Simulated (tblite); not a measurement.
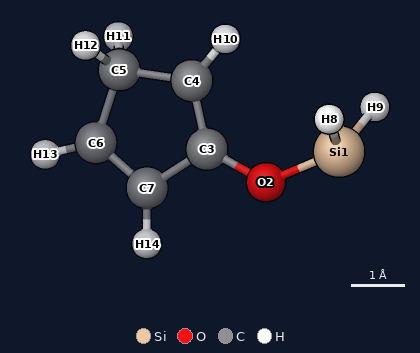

*The structure as given in the input (ball-and-stick view, seen at a tilt; atoms are numbered from 1 in the order of the input).*

# Frequency calculation of C₅H₇OSi

C₅H₇OSi, multiplicity 2, SMILES [SiH2]OC1=CCC=C1, computed with GFN2-xTB harmonic vibrations, gas phase (tblite 0.8.0).

It belongs to a series of runs on one base structure; here: H removed from Si.

## Input
```
{"job": {"kind": "ir", "xc": "GFN2-xTB", "basis": "xTB"}, "charge": 0, "multiplicity": 2}
Si     3.032096     0.218314    -0.027704
O      1.723592    -0.660372    -0.442453
C      0.408913    -0.389452    -0.323636
C     -0.190749     0.702906     0.177430
C     -1.671480     0.529628     0.091059
C     -1.810996    -0.820426    -0.532820
C     -0.600658    -1.339041    -0.766000
H      3.108502     0.424281     1.411399
H      3.123979     1.446098    -0.804506
H      0.287468     1.575155     0.582248
H     -2.139429     1.305184    -0.519776
H     -2.145691     0.567877     1.074615
H     -2.763797    -1.269580    -0.743882
H     -0.362427    -2.291045    -1.203118
```

The first line tells a small driver script what to run in tblite; the rest is the geometry in Å.

Run as:
```bash
OMP_NUM_THREADS=1 python <driver script> task.json out
```

## The program's output
```
mode    cm-1     km/mol
  1      56.7      1.73
  2      91.7      0.31
  3     125.7      0.76
  4     262.1      1.50
  5     351.7     10.53
  6     361.8      0.49
  7     563.7     27.43
  8     570.4     55.61
  9     588.8     21.77
 10     637.3     96.95
 11     725.1     19.29
 12     755.1     17.53
 13     763.6    141.59
 14     772.9     17.67
 15     843.5     59.62
 16     863.0      0.25
 17     897.5      0.99
 18     976.2     64.73
 19    1003.3     75.51
 20    1040.4      7.39
 21    1054.1      0.13
 22    1082.1     10.87
 23    1198.2      5.32
 24    1224.5    189.27
 25    1258.4     29.86
 26    1336.8     60.65
 27    1404.2     10.93
 28    1577.7     19.25
 29    1657.8     90.48
 30    2299.4    567.96
 31    2317.4     97.40
 32    2944.9     17.23
 33    2971.0     23.14
 34    3133.1     18.64
 35    3140.7     43.15
 36    3149.9     30.21
```

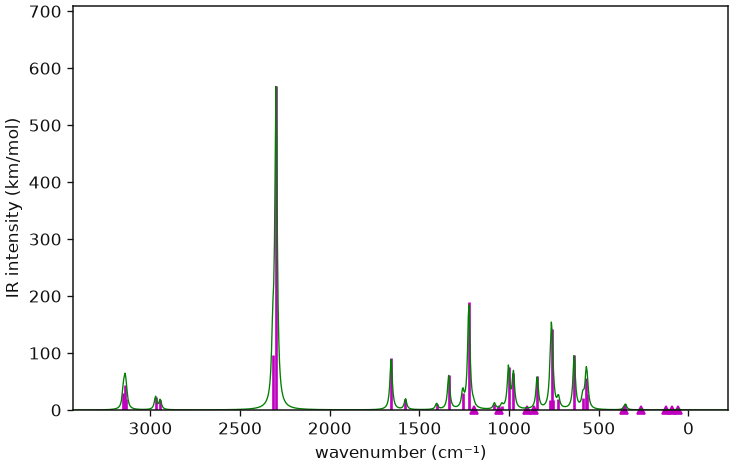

*Harmonic infrared spectrum, unscaled: sticks (degenerate modes added up, dark ones marked on the axis) with a Lorentzian envelope of 16 cm⁻¹ full width, scaled to the tallest stick.*

36 modes from 57 to 3150 cm⁻¹, none imaginary. The strongest line is at 2299 cm⁻¹ (568 km/mol).

## Results in brief

- outcome: converged
- total energy: −544.8705 eV
- zero-point energy: 62.9020 kcal/mol
- hardware: 1 CPU thread, shared host
- wall time: 0.61 s
- peak memory: 0.17 GiB

Hardware: one thread of Arm Neoverse N1. The machine was shared with other jobs.
